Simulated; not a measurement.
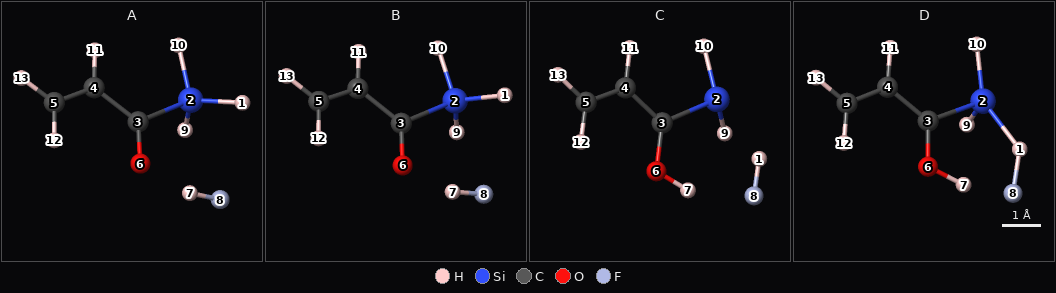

4 geometries from a converged minimum-energy path of C3H7FOSi, shuffled. The picture is a ball-and-stick view, seen at a tilt.

These are results of RKS PBE/6-31G*, not measurements. Run with 7 movable images; climbing image; force threshold 0.03 eV/Å; iteration limit 60; starting path through a guess of the saddle point.

### One of them is the converged climbing image. Which?

D. In order along the path, whose images run from 0 to 8: B (image 0, 0.0 kJ/mol), A (image 1, +1.2 kJ/mol), D (image 5, +119.9 kJ/mol), C (image 8, +103.3 kJ/mol). Breaking: H1–Si2 (1.49 → 1.75 at the top → 2.26 Å), H7–F8 (0.98 → 1.37 at the top → 1.75 Å). Forming: H1–F8 (2.67 → 1.21 at the top → 0.98 Å), O6–H7 (1.57 → 1.08 at the top → 1.00 Å).

Wall time of the runs: PBE/6-31G* vibrational analysis, 56 s; PBE/6-31G* path search (13 atoms), 1.7 min. They ran on 2 threads of Intel Xeon 6975P-C (Granite Rapids). This isn't a like-for-like benchmark. The hosts were shared, and the program was a development build.
